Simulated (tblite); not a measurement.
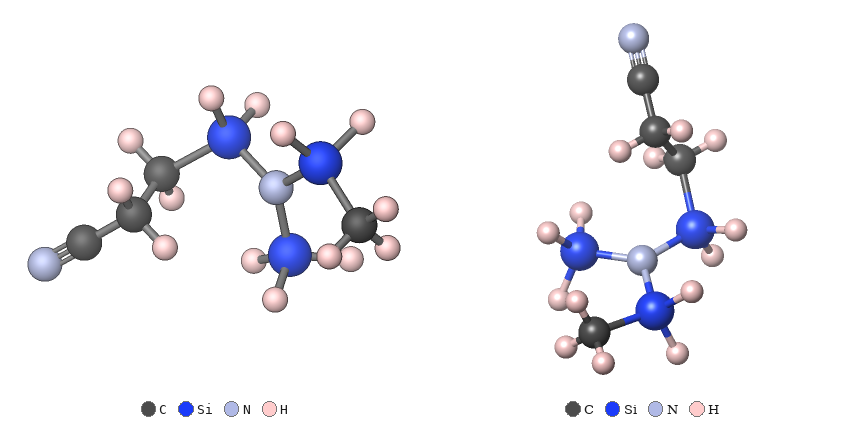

The same structure drawn twice, from different directions.

The computed structure is the end point of a GFN2-xTB optimisation. A GFN2-xTB frequency run at this geometry shows a minimum.

Description:

Formula C₄H₁₄N₂Si₃. Its SMILES string is `C[SiH2]N([SiH3])[SiH2]CCC#N`. It has no ring. Among its groups: nitrile, Si–H bond, Si–N bond. This geometry has C1 symmetry. Coordination: 3 C tetrahedral; 3 Si tetrahedral; 1 N trigonal planar; 1 C linear.

Timing: a run of the GFN2-xTB harmonic vibrations calculation behind this (23 atoms in its input) took 3 s of wall time on one thread of Intel Xeon, with a peak memory of 0.18 GiB. The host was shared with other jobs.
